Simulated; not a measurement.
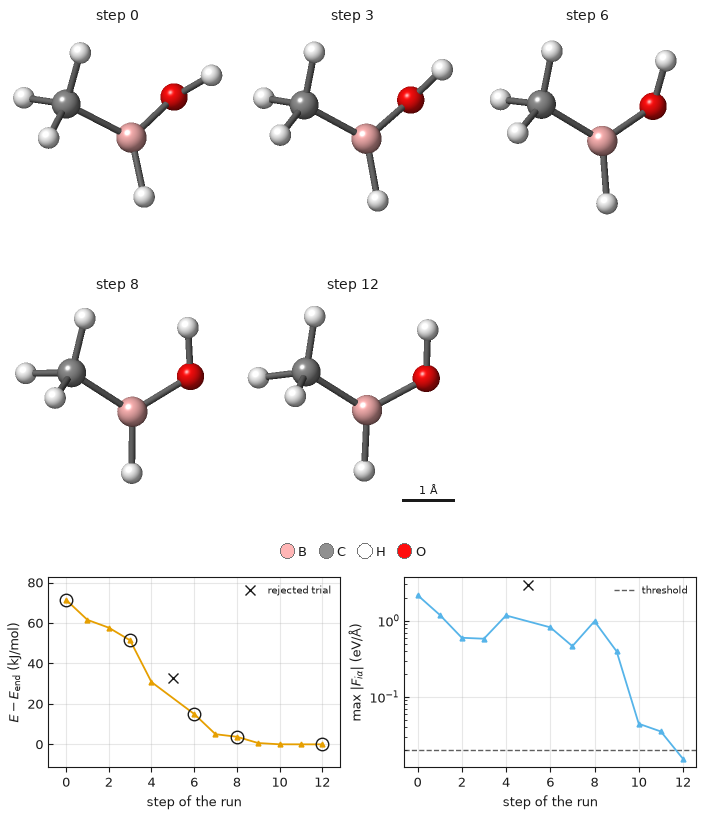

Frames of a relaxation of CH5BO, marked on the history of the run. The picture is a ball-and-stick view, seen at a tilt.

The run prepares the start of a later molecular dynamics calculation, from a guessed geometry.

All numbers below come from RKS B3LYP-D4/def2-SVPD. (no spin polarisation; force threshold 0.02 eV/Å; at most 40 steps)

### What happens along the run?

The O atom moves most after the best rigid fit: 0.59 Å. By element the largest moves are O 0.59 Å, H 0.53 Å, C 0.10 Å, B 0.07 Å. Among the contacts that change: B–O 1.410 → 1.358 Å, H–O 1.010 → 0.965 Å, B–C 1.600 → 1.572 Å, B–H 1.190 → 1.207 Å. Bond angles that change, for instance: B–C–H 109.5° → 114.9°, O–B–H 120.0° → 115.1°, B–O–H 109.5° → 114.2°. Among other motions, groups turn about B–O by about 90°, B–C by about 45°. After 11 accepted moves (12 points after the start) the energy has fallen by 71.4 kJ/mol. The largest force component goes from 2.2 to 0.015 eV/Å. The line search rejected the trial step at point 5 of the run, counted from 0. Cost: 18 s on 2 threads of Arm Neoverse V2, with other jobs on the host, peak memory 0.17 GiB. From step 0 to 3: an H atom moves most (0.15 Å), energy −20.0 kJ/mol. From step 3 to 6: an H atom moves most (0.28 Å), energy −36.4 kJ/mol. From step 6 to 8: the O atom moves most (0.25 Å), energy −11.3 kJ/mol. From step 8 to 12: an H atom moves most (0.13 Å), energy −3.75 kJ/mol.
